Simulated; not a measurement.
# BP monolayer: energy less the reference against strain, fitted and tested on a withheld row

System: BP monolayer, 1 B and 1 P in the cell. From the study “BP monolayer under biaxial strain in the plane of the sheet”.

Method: DFT LDA, scalar-relativistic, plane waves, PAW; PAW set soft_1. Settings shared by all rows: cutoff 420 eV, 12×12×1 k-mesh. The starting cell was built on a prototype and not taken from a measurement. The PAW files were made for PBE; the program adapts parts of them to the functional of the run, but their partial waves stay those of PBE, an approximation that was not tested in this session. Only the zone centre was solved, so an instability at another wavevector cannot show here.

Energies are extrapolated to zero smearing, and E0 is that at rest; the cell is clamped and the atoms are relaxed.

The table, with one value held back:

```csv
strain (%),energy less the reference (meV/atom)
-3,52.1
-2,22.5
-1,5.5
0,0.0
1,5.2
2,20.2
3,?
4,76.6
5,116.6
```

Fit the rows given and predict the energy less the reference at strain = 3 %.

**Law.** Counted from rest, the energy starts with the square of the strain, and a cubic term holds the first anharmonic part. In symbols, E = c2 x² + c3 x³, x in %, with energy less the reference in meV/atom.

**Fit.** Least squares on 7 rows gives c2 = 5.3594 and c3 = -0.14003.

```
strain (%)  computed     fit  computed − fit
        -3      52.1   52.02            0.08
        -2      22.5   22.56           -0.06
        -1       5.5    5.50            0.00
         1       5.2    5.22           -0.02
         2      20.2   20.32           -0.12
         4      76.6   76.79           -0.19
         5     116.6  116.48            0.12
```

The cubic term is negative, so stretching costs less than compression of the same size.

**Prediction.** At strain = 3 % the law predicts 44.45 meV/atom. The computed value is 44.3 meV/atom, 0.15 below the prediction. The row lies between fitted rows, so this is an interpolation. The miss is 1.5 times the rms residual of the fit, 0.10.

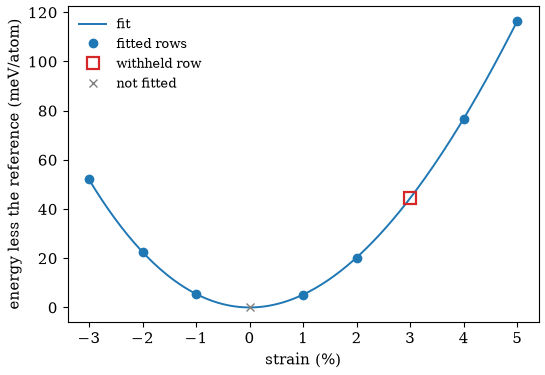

The rows, the fitted law and the withheld row.

Measured cost of this study's runs, whether or not they are used above (LDA, BP, 2 atoms, k-mesh 12×12×1, cutoff 420 eV), all on 4 threads of Arm Neoverse V1, shared host:

| run | runs | wall time |
| --- | --- | --- |
| cell relaxation | 2 | 5.2 to 7 s each |
| DFPT phonons | 9 | 8 to 9.8 s each |
| SCF | 8 | 1.2 to 1.4 s each |

[Logs are printed without paths, hosts, clocks, repeated set-up lines and the standing remarks that a program may print on its own settings, such as how far it seeks lower states.]

[Hosts, paths, dates, database ids (printed as entryN), source tags and the programs' standing remarks are cut or masked in the printed files.]
